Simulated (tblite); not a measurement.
## Run report: C$_{4}$H$_{7}$BF$_{2}$Si, geometry relaxation

The run: geometry relaxation of C$_{4}$H$_{7}$BF$_{2}$Si, SMILES C#C[SiH2]CCB(F)F. Method and program: GFN2-xTB geometry optimisation, gas phase (tblite 0.8.0).

It belongs to a series of runs on one base structure; here: H on Si replaced by ethynyl.

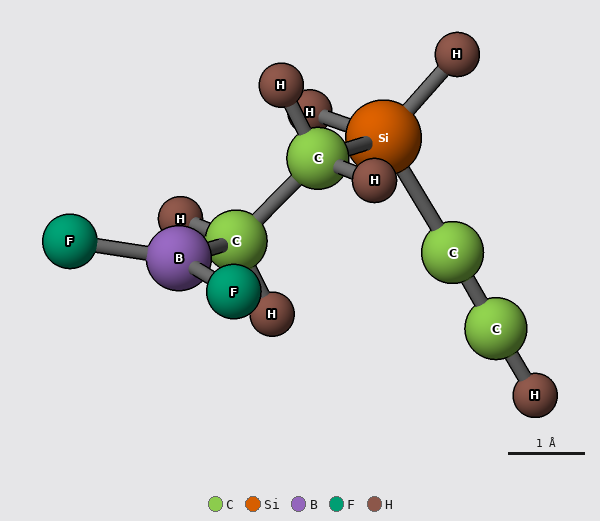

Figure 1. The structure as given in the input (ball-and-stick view, seen at a tilt).

**Input file**
```
{"job": {"kind": "relax", "xc": "GFN2-xTB", "basis": "xTB"}, "charge": 0, "multiplicity": 1}
C     -3.128800    -0.669000    -0.892400
C     -2.375300     0.004600    -0.253300
Si    -1.202000     0.998400     0.734900
C      0.524000     0.815800     0.042600
C      1.003400    -0.639400     0.192400
B      2.480800    -0.802300    -0.381000
F      2.767100    -0.526900    -1.773200
F      3.552600    -1.247200     0.497500
H     -3.805800    -1.254600    -1.459500
H     -1.245400     0.562100     2.139000
H     -1.610900     2.413600     0.651200
H      0.512600     1.112500    -1.015200
H      1.190700     1.490200     0.628600
H      0.340500    -1.317000    -0.389500
H      0.992200    -0.932700     1.255900
```

The first line tells a small driver script what to run in tblite; the rest is the geometry in Å.

Command:
```bash
OMP_NUM_THREADS=1 python <driver script> task.json out
```

**What the program printed**
```
step      E/eV     max force
  0    -668.00384    3.632
  1    -668.40783    2.438
  2    -667.98432    8.965
  3    -668.63557    1.591
  4    -668.66870    0.534
  5    -668.68938    0.439
  6    -668.69622    0.406
  7    -668.70136    0.203
  8    -668.70334    0.170
  9    -668.70468    0.090
 10    -668.70537    0.072
 11    -668.70594    0.057
 12    -668.70639    0.059
 13    -668.70668    0.042
 14    -668.70685    0.030
 15    -668.70700    0.029
 16    -668.70713    0.033
 17    -668.70723    0.026
 18    -668.70730    0.020
 19    -668.70735    0.022
 20    -668.70742    0.021
 21    -668.70750    0.021
 22    -668.70757    0.020
 23    -668.70764    0.020
 24    -668.70770    0.020
 25    -668.70778    0.025
 26    -668.70787    0.026
 27    -668.70797    0.025
 28    -668.70807    0.027
 29    -668.70816    0.034
 30    -668.70825    0.025
 31    -668.70831    0.020
 32    -668.70836    0.018
 33    -668.70842    0.031
 34    -668.70850    0.039
 35    -668.70859    0.032
 36    -668.70866    0.027
 37    -668.70872    0.019
 38    -668.70876    0.024
 39    -668.70880    0.025
 40    -668.70883    0.016
 41    -668.70886    0.013
 42    -668.70888    0.012
 43    -668.70890    0.019
 44    -668.70893    0.021
 45    -668.70897    0.016
 46    -668.70902    0.017
 47    -668.70908    0.023
 48    -668.70916    0.041
 49    -668.70928    0.045
 50    -668.70939    0.029
 51    -668.70947    0.021
 52    -668.70954    0.024
 53    -668.70963    0.047
 54    -668.70978    0.063
 55    -668.70995    0.054
 56    -668.71006    0.023
 57    -668.71010    0.013
 58    -668.71013    0.019
 59    -668.71017    0.028
 60    -668.71022    0.028
 61    -668.71026    0.014
 62    -668.71029    0.013
 63    -668.71032    0.014
 64    -668.71035    0.018
 65    -668.71037    0.013
 66    -668.71039    0.010
```

**Trajectory as extended XYZ (Å, eV, eV/Å), 15 of the 67 frames kept, from step=0 to step=66**
```
15
Properties=species:S:1:pos:R:3:forces:R:3 step=0 energy=-668.00384
C    -3.1288   -0.6690   -0.8924   -0.6640  -0.5760  -0.5560
C    -2.3753    0.0046   -0.2533    0.1720   0.0530   0.1180
Si   -1.2020    0.9984    0.7349   -0.5840   0.7080   0.7220
C     0.5240    0.8158    0.0426    0.4620   0.1870   0.1120
C     1.0034   -0.6394    0.1924    0.8000  -0.4060  -0.3790
B     2.4808   -0.8023   -0.3810    2.0280  -0.3950  -0.7410
F     2.7671   -0.5269   -1.7732   -0.2620  -0.7560   3.5430
F     3.5526   -1.2472    0.4975   -2.2970   1.1700  -2.5490
H    -3.8058   -1.2546   -1.4595    0.1610   0.1420   0.1270
H    -1.2454    0.5621    2.1390    0.0050  -0.0520  -0.0460
H    -1.6109    2.4136    0.6512    0.0230  -0.0860  -0.0180
H     0.5126    1.1125   -1.0152    0.3590  -0.0320   0.3470
H     1.1907    1.4902    0.6286   -0.2260  -0.4210  -0.6780
H     0.3405   -1.3170   -0.3895    0.1850   0.4230   0.4640
H     0.9922   -0.9327    1.2559   -0.1640   0.0420  -0.4670
15
Properties=species:S:1:pos:R:3:forces:R:3 step=5 energy=-668.68938
C    -3.1387   -0.6763   -0.8996   -0.1340  -0.1060  -0.1000
C    -2.3798   -0.0046   -0.2554    0.0790   0.0620   0.1170
Si   -1.2234    1.0214    0.7590   -0.0490  -0.0100  -0.0240
C     0.5273    0.8043    0.0495   -0.0770   0.0860   0.0250
C     1.0390   -0.6434    0.1777   -0.2850   0.0860   0.1000
B     2.4897   -0.8146   -0.3817   -0.3180   0.0460   0.0990
F     2.7889   -0.5618   -1.6329    0.2640   0.0260  -0.2820
F     3.4895   -1.1992    0.3743    0.4280  -0.0880   0.0450
H    -3.8095   -1.2588   -1.4646    0.0200   0.0000  -0.0100
H    -1.2475    0.5557    2.1473   -0.0360  -0.0300   0.0600
H    -1.6157    2.4260    0.6500   -0.0430   0.0870   0.0020
H     0.5399    1.1117   -0.9969    0.1080  -0.0280   0.0100
H     1.1954    1.4751    0.5924    0.1080  -0.0260  -0.0930
H     0.3519   -1.2936   -0.3661   -0.0800  -0.0250  -0.0420
H     0.9886   -0.9338    1.2252    0.0170  -0.0800   0.0930
15
Properties=species:S:1:pos:R:3:forces:R:3 step=9 energy=-668.70468
C    -3.1424   -0.6781   -0.9009    0.0460   0.0450   0.0500
C    -2.3827   -0.0082   -0.2513   -0.0690  -0.0480  -0.0160
Si   -1.2314    1.0265    0.7616   -0.0090   0.0310   0.0090
C     0.5207    0.8114    0.0526    0.0480  -0.0350   0.0060
C     1.0225   -0.6403    0.1847    0.0700  -0.0540  -0.0140
B     2.4837   -0.8131   -0.3792    0.0630  -0.0020  -0.0230
F     2.8106   -0.5647   -1.6331   -0.0140   0.0130   0.0000
F     3.5097   -1.1979    0.3583   -0.0070   0.0120  -0.0050
H    -3.8095   -1.2612   -1.4683    0.0030  -0.0130  -0.0200
H    -1.2524    0.5528    2.1520   -0.0360   0.0070  -0.0140
H    -1.6214    2.4348    0.6507   -0.0400   0.0230   0.0120
H     0.5525    1.1085   -0.9960    0.0020  -0.0190  -0.0060
H     1.2083    1.4728    0.5813    0.0320   0.0100  -0.0020
H     0.3408   -1.2934   -0.3674   -0.0430   0.0390   0.0390
H     0.9866   -0.9420    1.2329   -0.0470  -0.0080  -0.0160
15
Properties=species:S:1:pos:R:3:forces:R:3 step=14 energy=-668.70685
C    -3.1434   -0.6780   -0.8992    0.0060   0.0010   0.0050
C    -2.3875   -0.0092   -0.2450    0.0060   0.0130   0.0080
Si   -1.2312    1.0313    0.7603    0.0080   0.0040  -0.0040
C     0.5270    0.8082    0.0546   -0.0090   0.0200   0.0020
C     1.0269   -0.6452    0.1846   -0.0190   0.0070   0.0060
B     2.4890   -0.8149   -0.3818   -0.0030  -0.0120  -0.0020
F     2.8131   -0.5614   -1.6356   -0.0150   0.0080   0.0140
F     3.5166   -1.1954    0.3554   -0.0060   0.0130  -0.0110
H    -3.8063   -1.2628   -1.4713    0.0150   0.0030   0.0050
H    -1.2618    0.5543    2.1500   -0.0190   0.0150  -0.0160
H    -1.6309    2.4400    0.6533   -0.0040  -0.0260   0.0010
H     0.5558    1.1024   -0.9952    0.0040  -0.0130  -0.0050
H     1.2170    1.4722    0.5781    0.0120  -0.0090   0.0040
H     0.3316   -1.2870   -0.3618    0.0010  -0.0110  -0.0210
H     0.9798   -0.9468    1.2316    0.0220  -0.0160   0.0120
15
Properties=species:S:1:pos:R:3:forces:R:3 step=19 energy=-668.70735
C    -3.1412   -0.6771   -0.8971   -0.0020  -0.0080  -0.0100
C    -2.3877   -0.0066   -0.2423    0.0150   0.0070  -0.0040
Si   -1.2294    1.0331    0.7591    0.0080   0.0000   0.0010
C     0.5290    0.8084    0.0555    0.0020  -0.0150   0.0020
C     1.0253   -0.6471    0.1856   -0.0020  -0.0030   0.0000
B     2.4872   -0.8163   -0.3820   -0.0110   0.0130   0.0020
F     2.8091   -0.5578   -1.6348   -0.0090   0.0060  -0.0130
F     3.5173   -1.1919    0.3533    0.0020   0.0010   0.0040
H    -3.8014   -1.2627   -1.4708    0.0020  -0.0040   0.0020
H    -1.2695    0.5585    2.1472   -0.0030   0.0000   0.0210
H    -1.6353    2.4378    0.6538   -0.0020   0.0200  -0.0090
H     0.5578    1.0981   -0.9959    0.0060   0.0010   0.0110
H     1.2223    1.4702    0.5781   -0.0040  -0.0090  -0.0060
H     0.3300   -1.2869   -0.3641    0.0040  -0.0040   0.0050
H     0.9823   -0.9517    1.2325   -0.0050  -0.0040  -0.0050
15
Properties=species:S:1:pos:R:3:forces:R:3 step=24 energy=-668.70770
C    -3.1367   -0.6772   -0.8970    0.0150   0.0070   0.0050
C    -2.3833   -0.0038   -0.2446   -0.0030  -0.0100  -0.0070
Si   -1.2280    1.0362    0.7610   -0.0180   0.0030   0.0040
C     0.5298    0.8050    0.0576   -0.0030   0.0060   0.0060
C     1.0234   -0.6510    0.1866    0.0020  -0.0070  -0.0010
B     2.4843   -0.8134   -0.3830    0.0050  -0.0110  -0.0070
F     2.8010   -0.5525   -1.6369    0.0020   0.0030   0.0050
F     3.5165   -1.1871    0.3507    0.0030   0.0100  -0.0130
H    -3.7964   -1.2647   -1.4696    0.0060  -0.0010   0.0020
H    -1.2767    0.5636    2.1515    0.0070   0.0130  -0.0140
H    -1.6374    2.4412    0.6501    0.0170  -0.0080  -0.0030
H     0.5617    1.0950   -0.9934   -0.0130  -0.0010  -0.0030
H     1.2260    1.4650    0.5774    0.0030   0.0010   0.0200
H     0.3294   -1.2902   -0.3648   -0.0080  -0.0040   0.0060
H     0.9820   -0.9581    1.2325   -0.0120  -0.0010   0.0010
15
Properties=species:S:1:pos:R:3:forces:R:3 step=28 energy=-668.70807
C    -3.1294   -0.6777   -0.8981   -0.0070  -0.0110  -0.0070
C    -2.3769   -0.0021   -0.2475   -0.0040   0.0000   0.0130
Si   -1.2290    1.0400    0.7627    0.0210  -0.0070  -0.0160
C     0.5293    0.8022    0.0621    0.0140  -0.0150  -0.0030
C     1.0205   -0.6557    0.1875   -0.0070  -0.0130   0.0040
B     2.4810   -0.8137   -0.3861   -0.0110   0.0160   0.0090
F     2.7929   -0.5451   -1.6396    0.0000  -0.0050  -0.0010
F     3.5184   -1.1788    0.3442    0.0060  -0.0010  -0.0070
H    -3.7890   -1.2677   -1.4679    0.0040  -0.0050  -0.0090
H    -1.2821    0.5732    2.1536    0.0030   0.0040   0.0060
H    -1.6337    2.4445    0.6442    0.0080   0.0130  -0.0030
H     0.5612    1.0912   -0.9893   -0.0080   0.0120   0.0070
H     1.2292    1.4582    0.5828   -0.0120   0.0000   0.0070
H     0.3262   -1.2951   -0.3629   -0.0160   0.0090  -0.0120
H     0.9769   -0.9656    1.2323    0.0100   0.0030   0.0120
15
Properties=species:S:1:pos:R:3:forces:R:3 step=33 energy=-668.70842
C    -3.1231   -0.6800   -0.8994    0.0040   0.0010   0.0070
C    -2.3739   -0.0018   -0.2473   -0.0150  -0.0080   0.0030
Si   -1.2266    1.0427    0.7620   -0.0300  -0.0020   0.0090
C     0.5304    0.7972    0.0663   -0.0050   0.0070   0.0020
C     1.0166   -0.6621    0.1889    0.0080   0.0020  -0.0040
B     2.4768   -0.8118   -0.3879    0.0010  -0.0080  -0.0050
F     2.7839   -0.5394   -1.6419   -0.0100  -0.0020  -0.0030
F     3.5206   -1.1706    0.3367   -0.0070   0.0020   0.0060
H    -3.7809   -1.2722   -1.4693    0.0090   0.0000  -0.0050
H    -1.2858    0.5840    2.1558    0.0030   0.0030  -0.0020
H    -1.6263    2.4491    0.6377    0.0110  -0.0040  -0.0050
H     0.5602    1.0909   -0.9836    0.0170   0.0030  -0.0060
H     1.2295    1.4512    0.5898    0.0090   0.0020   0.0060
H     0.3192   -1.2970   -0.3636    0.0030   0.0060   0.0060
H     0.9750   -0.9723    1.2340    0.0030  -0.0030  -0.0090
15
Properties=species:S:1:pos:R:3:forces:R:3 step=38 energy=-668.70876
C    -3.1174   -0.6845   -0.9000   -0.0030  -0.0030  -0.0020
C    -2.3759   -0.0030   -0.2431    0.0010   0.0050   0.0070
Si   -1.2293    1.0450    0.7628    0.0230   0.0050   0.0000
C     0.5303    0.7946    0.0715    0.0050   0.0060   0.0020
C     1.0133   -0.6666    0.1893   -0.0070   0.0070   0.0010
B     2.4717   -0.8117   -0.3913   -0.0030   0.0040  -0.0060
F     2.7707   -0.5348   -1.6463    0.0080  -0.0100  -0.0070
F     3.5202   -1.1612    0.3308   -0.0070   0.0000  -0.0040
H    -3.7690   -1.2786   -1.4746    0.0000  -0.0070  -0.0050
H    -1.2890    0.5963    2.1592   -0.0030  -0.0020   0.0050
H    -1.6147    2.4540    0.6284   -0.0080  -0.0010  -0.0040
H     0.5664    1.0920   -0.9776    0.0030  -0.0010   0.0060
H     1.2313    1.4438    0.5990   -0.0050   0.0040   0.0090
H     0.3121   -1.2965   -0.3631    0.0030  -0.0080  -0.0020
H     0.9749   -0.9808    1.2330   -0.0070   0.0020   0.0020
15
Properties=species:S:1:pos:R:3:forces:R:3 step=42 energy=-668.70888
C    -3.1157   -0.6861   -0.8999    0.0070   0.0040   0.0030
C    -2.3772   -0.0031   -0.2405    0.0040  -0.0010  -0.0020
Si   -1.2281    1.0460    0.7632   -0.0120  -0.0010   0.0000
C     0.5314    0.7950    0.0737   -0.0040  -0.0040   0.0020
C     1.0116   -0.6671    0.1894    0.0030  -0.0030  -0.0020
B     2.4692   -0.8111   -0.3938    0.0020  -0.0020   0.0000
F     2.7680   -0.5362   -1.6494   -0.0010  -0.0090  -0.0030
F     3.5183   -1.1584    0.3283    0.0030  -0.0020   0.0000
H    -3.7645   -1.2815   -1.4770    0.0070   0.0030   0.0070
H    -1.2903    0.5997    2.1609    0.0000   0.0020  -0.0060
H    -1.6125    2.4551    0.6245   -0.0080  -0.0040  -0.0010
H     0.5697    1.0929   -0.9751    0.0030   0.0100   0.0050
H     1.2314    1.4429    0.6043   -0.0010  -0.0030   0.0000
H     0.3107   -1.2974   -0.3632   -0.0020   0.0060  -0.0020
H     0.9735   -0.9828    1.2328    0.0000   0.0040  -0.0020
15
Properties=species:S:1:pos:R:3:forces:R:3 step=47 energy=-668.70908
C    -3.1084   -0.6882   -0.8991   -0.0030  -0.0100  -0.0070
C    -2.3752   -0.0030   -0.2369    0.0060  -0.0030  -0.0070
Si   -1.2294    1.0487    0.7640    0.0190   0.0120   0.0050
C     0.5316    0.7945    0.0793    0.0050   0.0150  -0.0040
C     1.0092   -0.6689    0.1883   -0.0050   0.0110  -0.0010
B     2.4653   -0.8119   -0.3989    0.0020  -0.0120   0.0040
F     2.7607   -0.5444   -1.6570   -0.0090  -0.0070   0.0050
F     3.5171   -1.1531    0.3223    0.0060   0.0000   0.0010
H    -3.7518   -1.2865   -1.4780   -0.0140  -0.0120  -0.0080
H    -1.2940    0.6080    2.1624   -0.0010  -0.0010   0.0120
H    -1.6140    2.4561    0.6161   -0.0080   0.0100   0.0030
H     0.5767    1.1000   -0.9668   -0.0100   0.0040  -0.0070
H     1.2310    1.4380    0.6159    0.0050  -0.0030   0.0110
H     0.3060   -1.2959   -0.3650   -0.0030   0.0050  -0.0030
H     0.9709   -0.9854    1.2314    0.0090  -0.0090  -0.0040
15
Properties=species:S:1:pos:R:3:forces:R:3 step=52 energy=-668.70954
C    -3.0937   -0.6960   -0.8996    0.0020  -0.0070  -0.0010
C    -2.3682   -0.0056   -0.2337    0.0050  -0.0070  -0.0110
Si   -1.2298    1.0567    0.7670   -0.0150  -0.0150  -0.0120
C     0.5344    0.7996    0.0900    0.0060  -0.0030   0.0130
C     1.0040   -0.6680    0.1848    0.0030  -0.0030   0.0040
B     2.4581   -0.8186   -0.4072   -0.0080   0.0120  -0.0010
F     2.7438   -0.5697   -1.6712   -0.0010  -0.0070  -0.0080
F     3.5164   -1.1444    0.3116   -0.0110  -0.0010   0.0030
H    -3.7308   -1.2998   -1.4808    0.0000   0.0040   0.0070
H    -1.3003    0.6238    2.1685    0.0010   0.0110  -0.0070
H    -1.6233    2.4607    0.6013    0.0080  -0.0050   0.0140
H     0.5876    1.1200   -0.9517    0.0020  -0.0030   0.0120
H     1.2325    1.4290    0.6441    0.0150   0.0160  -0.0100
H     0.2956   -1.2875   -0.3706   -0.0010   0.0110  -0.0020
H     0.9693   -0.9921    1.2256   -0.0070  -0.0040   0.0000
15
Properties=species:S:1:pos:R:3:forces:R:3 step=57 energy=-668.71010
C    -3.0732   -0.7103   -0.9016    0.0000   0.0010   0.0010
C    -2.3553   -0.0121   -0.2356    0.0090  -0.0010  -0.0010
Si   -1.2314    1.0636    0.7674    0.0080  -0.0020   0.0020
C     0.5406    0.8065    0.1100    0.0000   0.0020  -0.0090
C     0.9968   -0.6669    0.1825   -0.0020   0.0020   0.0030
B     2.4456   -0.8226   -0.4195   -0.0020  -0.0080  -0.0020
F     2.7193   -0.6040   -1.6917   -0.0010   0.0010  -0.0010
F     3.5101   -1.1314    0.2976   -0.0010   0.0060   0.0010
H    -3.7056   -1.3184   -1.4832    0.0020  -0.0030   0.0040
H    -1.3094    0.6508    2.1737   -0.0070  -0.0090   0.0040
H    -1.6300    2.4644    0.5890    0.0080  -0.0010   0.0030
H     0.6022    1.1424   -0.9260    0.0090  -0.0010  -0.0100
H     1.2414    1.4231    0.6758   -0.0090  -0.0010   0.0000
H     0.2806   -1.2717   -0.3789   -0.0050   0.0120  -0.0020
H     0.9638   -1.0052    1.2187   -0.0090   0.0020   0.0060
15
Properties=species:S:1:pos:R:3:forces:R:3 step=61 energy=-668.71026
C    -3.0690   -0.7128   -0.9015    0.0060   0.0010   0.0040
C    -2.3500   -0.0142   -0.2371    0.0000  -0.0010   0.0000
Si   -1.2303    1.0638    0.7677    0.0040   0.0100   0.0080
C     0.5423    0.8084    0.1115    0.0000   0.0030   0.0030
C     0.9950   -0.6661    0.1828   -0.0060   0.0000  -0.0090
B     2.4423   -0.8253   -0.4221    0.0040   0.0080   0.0070
F     2.7146   -0.6112   -1.6956   -0.0080  -0.0040   0.0070
F     3.5085   -1.1274    0.2954    0.0020   0.0000   0.0000
H    -3.7005   -1.3227   -1.4819   -0.0020  -0.0060  -0.0010
H    -1.3131    0.6529    2.1752   -0.0010  -0.0070  -0.0120
H    -1.6288    2.4647    0.5886    0.0060  -0.0040   0.0030
H     0.6080    1.1463   -0.9239    0.0030  -0.0030   0.0030
H     1.2409    1.4229    0.6816    0.0040   0.0040  -0.0010
H     0.2761   -1.2646   -0.3813   -0.0080  -0.0100   0.0000
H     0.9597   -1.0066    1.2186   -0.0030   0.0070  -0.0120
15
Properties=species:S:1:pos:R:3:forces:R:3 step=66 energy=-668.71039
C    -3.0614   -0.7170   -0.9010    0.0010  -0.0030   0.0000
C    -2.3440   -0.0159   -0.2375   -0.0030   0.0040   0.0010
Si   -1.2292    1.0663    0.7684    0.0010   0.0020  -0.0050
C     0.5445    0.8111    0.1159    0.0000   0.0000  -0.0020
C     0.9907   -0.6656    0.1806    0.0000   0.0000   0.0060
B     2.4378   -0.8262   -0.4241   -0.0040  -0.0050  -0.0030
F     2.7047   -0.6217   -1.7002    0.0020   0.0000  -0.0030
F     3.5071   -1.1213    0.2916   -0.0050   0.0050   0.0040
H    -3.6913   -1.3295   -1.4806    0.0020  -0.0020   0.0010
H    -1.3179    0.6558    2.1751    0.0030  -0.0080  -0.0030
H    -1.6269    2.4663    0.5863    0.0000   0.0070   0.0020
H     0.6153    1.1522   -0.9180   -0.0050   0.0090  -0.0010
H     1.2430    1.4216    0.6908    0.0050  -0.0070  -0.0030
H     0.2687   -1.2599   -0.3843    0.0060   0.0020  -0.0010
H     0.9545   -1.0082    1.2151   -0.0040  -0.0040   0.0080
```

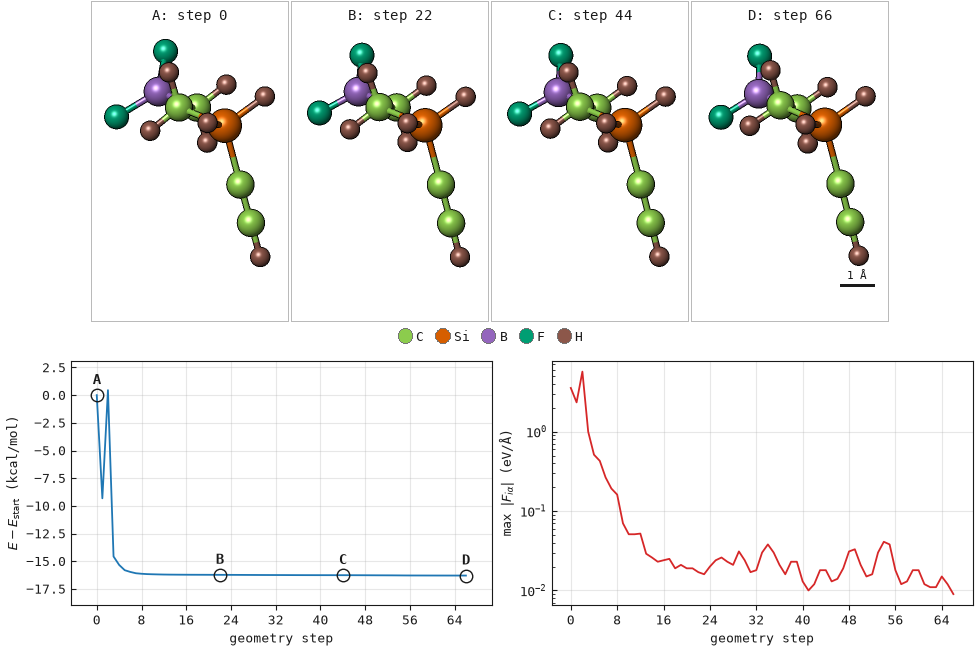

Figure 2. Frames of the relaxation (ball-and-stick view, seen at an oblique angle) above the curves, on which the letters mark them (steps are counted from 0).

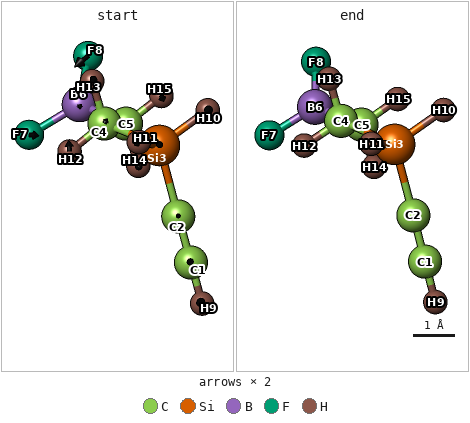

Figure 3. Before (left) and after (right) the relaxation, at one scale (ball-and-stick view, seen at an oblique angle). The black arrows give the displacements, magnified 2 times. The largest move after the best rigid fit is that of F8, 0.24 Å. By element the largest moves are F 0.24 Å, H 0.15 Å, C 0.08 Å, Si 0.08 Å, B 0.06 Å. Among the contacts that change: B6–F8 1.455 → 1.320 Å, B6–F7 1.448 → 1.320 Å, Si3–C4 1.869 → 1.907 Å, C4–H13 1.115 → 1.091 Å. Among the angles that change: F7–B6–F8 119.5° → 113.3°, C5–B6–F8 119.8° → 123.9°, H12–C4–H13 110.4° → 106.4°. The energy falls by 16.3 kcal/mol in 66 geometry steps. Largest force component: 3.5 eV/Å at the start, 0.009 eV/Å at the end. (Atoms are counted from 1 in the order of the input.)

**Key numbers**

| quantity | value |
| --- | --- |
| outcome | converged |
| total energy | −668.7104 eV |
| hardware | 1 CPU thread, shared host |
| peak memory | 0.18 GiB |

Timing: the GFN2-xTB geometry optimisation behind this (15 atoms in its input) took 0.42 s of wall time on one thread of Arm Neoverse V1. The machine was shared with other jobs.
